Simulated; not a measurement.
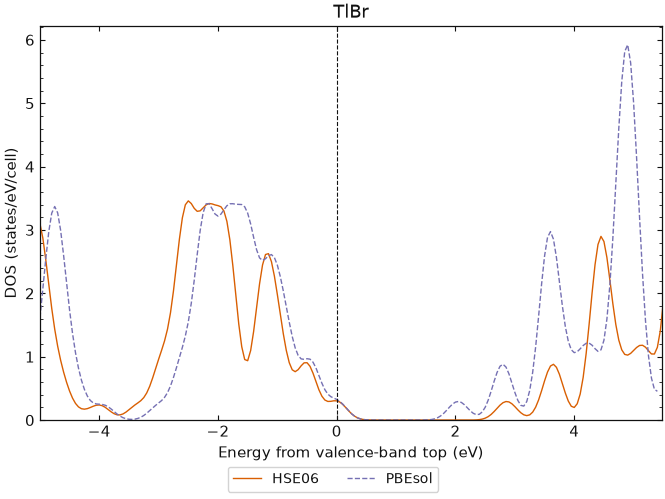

Total densities of states of TlBr, space group Fm-3m, 2 atoms in the cell, rocksalt type, by two methods on the same cell. The curves are built from the levels of the k mesh with Gaussians 0.4 eV wide, which also blur the band edges. Each is counted from its own valence-band top.

> How do the methods compare?

HSE06 gives a gap of 2.86 eV and PBEsol gives a gap of 2.04 eV. In the window shown, the tallest filled peak lies at −2.5 eV in HSE06 and −2.1 eV in PBEsol.

Settings. HSE06: DFT, HSE06, plane waves, PAW, no spin polarisation, 4×4×4 k mesh, 420 eV cutoff. PBEsol: DFT, PBEsol, plane waves, PAW, no spin polarisation, 4×4×4 k mesh, 420 eV cutoff.

Spin-orbit coupling is left out, which matters for Tl.

Wall time of the runs with 2 atoms in the input: PBEsol single point, 0.53 s; HSE06 single point, 6.8 s. They ran on 4 threads of Arm Neoverse V1. Each time covers all that its run computed. The hosts were shared with other jobs. The program was a development build.
